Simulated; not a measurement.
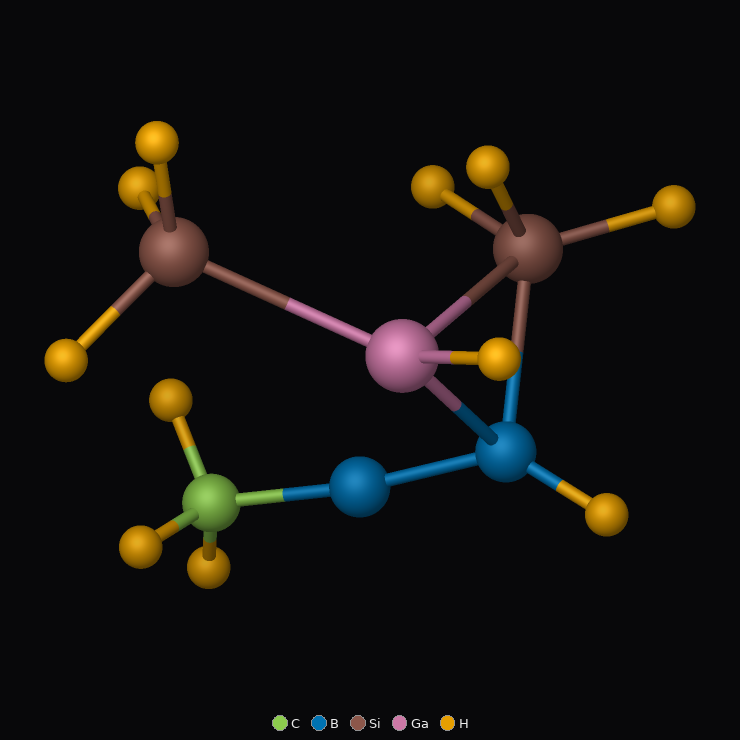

The structure as it stands in the input.

Input:

```yaml
crystal:
  periodic: [false, false, false]
  atoms:
    - {symbol: C, position_ang: [0.616543, 0.329181, 2.220978]}
    - {symbol: B, position_ang: [1.273824, 0.302367, 0.844100]}
    - {symbol: B, position_ang: [1.820050, 0.126717, -0.565516]}
    - {symbol: Si, position_ang: [0.934112, -1.550554, -1.234344]}
    - {symbol: Ga, position_ang: [-0.122745, 0.910519, -1.227597]}
    - {symbol: Si, position_ang: [-2.232597, 0.688430, -0.076007]}
    - {symbol: H, position_ang: [-0.145861, -0.457506, 2.267986]}
    - {symbol: H, position_ang: [1.346978, 0.123097, 3.008568]}
    - {symbol: H, position_ang: [0.117806, 1.277243, 2.438413]}
    - {symbol: H, position_ang: [2.713179, 0.579266, -1.210956]}
    - {symbol: H, position_ang: [0.357390, -2.482430, -0.230451]}
    - {symbol: H, position_ang: [-0.328000, -1.113328, -2.012882]}
    - {symbol: H, position_ang: [1.737733, -2.291183, -2.237823]}
    - {symbol: H, position_ang: [0.014406, 1.629268, -2.611748]}
    - {symbol: H, position_ang: [-3.413781, 0.735201, -0.981042]}
    - {symbol: H, position_ang: [-2.297276, -0.592943, 0.685700]}
    - {symbol: H, position_ang: [-2.391780, 1.786655, 0.922622]}
basis:
  gaussian: {orbitals: "6-31G*"}
hamiltonian: {xc: {name: PBE}, dispersion: d3bjatm}
md: {timestep: 0.5 fs, n_steps: 20, ensemble: nve, temperature: 500, initial_velocities: maxwell_boltzmann, seed: 527}
```

It was started with:

```sh
dft run in.yaml --threads 2 --pin off --events-out ev --progress --plain --max-ram 22528MiB --backend cpu
```

Output (its end):

```
mean field -70671.71775354 eV, -2597.1377244317 hartree, gradient 1.5e-5 eV, S^2 0.000000; 1 other end points of the search recorded, 0 dependent functions left out
the calculation of the forces begins
reference -70671.71780776 eV, -2597.1377264244 hartree; 43, 43 occupied and 97, 97 virtual orbitals, 1745 factors
md step    20: t =    10.00 fs  T =   278.7 K  F+E_penalty+E_count = -70672.20352307 eV  E_kin = 0.540293 eV  conserved = -70671.66323042 eV  (31 SCF iters, 3 dispersion substeps)
Total energy: -70672.20357730 eV, -2597.1555781256 hartree
Atom 0 at     0.613511     0.337430     2.198948 Å, force     0.667539    -0.880824     0.982453 eV/Å
Atom 1 at     1.276057     0.285163     0.838544 Å, force     0.037838     0.409961     0.386347 eV/Å
Atom 2 at     1.803042     0.159641    -0.555419 Å, force     0.557832    -1.004094    -0.796831 eV/Å
Atom 3 at     0.916660    -1.544433    -1.201394 Å, force    -0.628454     0.429549     0.019786 eV/Å
Atom 4 at    -0.136086     0.926172    -1.237640 Å, force     0.778069     0.496099    -0.476952 eV/Å
Atom 5 at    -2.183780     0.653359    -0.082678 Å, force    -0.375143     0.711928     1.227007 eV/Å
Atom 6 at    -0.120926    -0.466852     2.231298 Å, force    -0.638673    -0.316000    -0.039343 eV/Å
Atom 7 at     1.334425     0.016840     2.989818 Å, force     0.005198     0.238239    -0.241149 eV/Å
Atom 8 at     0.142508     1.246812     2.548018 Å, force    -0.318079     0.645271    -0.079471 eV/Å
Atom 9 at     2.750868     0.212356    -1.285071 Å, force     0.100465     0.534291    -0.001340 eV/Å
Atom 10 at     0.033792    -2.383936    -0.358155 Å, force    -0.026683    -0.266400     0.384900 eV/Å
Atom 11 at    -0.311942    -0.979276    -2.058669 Å, force     0.188082    -0.111025    -0.167013 eV/Å
Atom 12 at     1.671730    -2.434663    -2.134626 Å, force     0.091971     0.114098    -0.094853 eV/Å
Atom 13 at     0.406167     1.768526    -2.484594 Å, force    -0.466151    -0.171307     0.074737 eV/Å
Atom 14 at    -3.391939     0.498842    -0.925241 Å, force    -0.287851     0.018670    -0.245019 eV/Å
Atom 15 at    -2.045254    -0.629086     0.700897 Å, force    -0.068780     0.074953    -0.000667 eV/Å
Atom 16 at    -2.515156     1.800816     0.990999 Å, force     0.382818    -0.923410    -0.932592 eV/Å
Dipole moment:    -0.013072    -0.125951     0.387968 e Å
```

The run converged.

Timing: the run behind this (17 atoms in its input) needed 78 s (wall time) on 2 threads of AMD EPYC 7R13. The host was shared, so the time is rough. The program was a development build.
